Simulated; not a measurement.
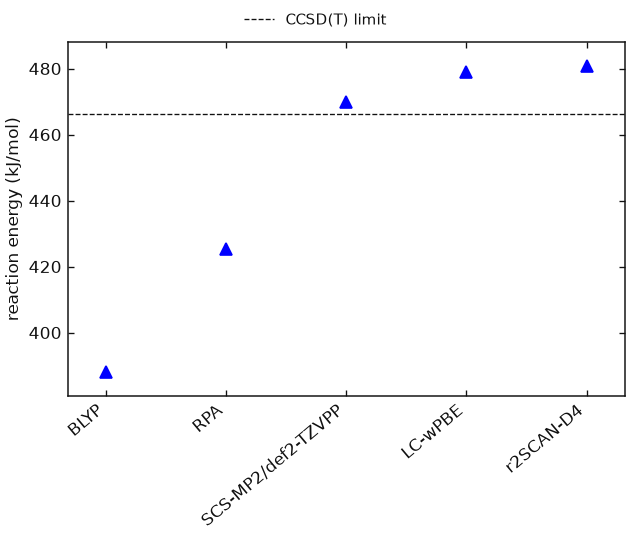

Electronic reaction energy of SiNH₂BrClF (N[Si](F)(Cl)Br) → BrCl (ClBr) + SiNH₂F (N[Si]F) [singlet] (SMILES in brackets) at several levels (functionals in def2-TZVPP unless a basis is named), isolated molecules at PBE0-D4 triple-zeta geometries, minima by their frequencies, no zero-point or thermal terms. The line is frozen-core CCSD(T) at the basis limit (MP2 extrapolated from triple and quadruple zeta, plus CCSD(T) less MP2 in a smaller set). RPA holds a correlation term that converges slowly with the basis, so part of the distance to the limit is basis error. No dispersion term is added to BLYP and LC-wPBE. The distance of SCS-MP2/def2-TZVPP to the limit includes basis error. The limit lies 6.3 kJ/mol from CCSD(T)/def2-TZVPP, so the line itself is uncertain by a part of that.

Q: Which level comes closest to the line (CCSD(T) limit), and which misses most?

A: Closest SCS-MP2/def2-TZVPP (469.9 kJ/mol), against 466.2 kJ/mol; farthest BLYP (388.1 kJ/mol).

Q: Give the values.

A:
```
             level  kJ/mol  less CCSD(T) limit
              BLYP   388.1               −78.1
               RPA   425.3               −40.9
SCS-MP2/def2-TZVPP   469.9                 3.7
           LC-wPBE   479.0                12.8
         r2SCAN-D4   480.8                14.5
     CCSD(T) limit   466.2                 0.0
```

Known limits of this run: no scalar relativity up to krypton; outer-core shells are correlated without core-valence functions, which makes the correlated values less sure.
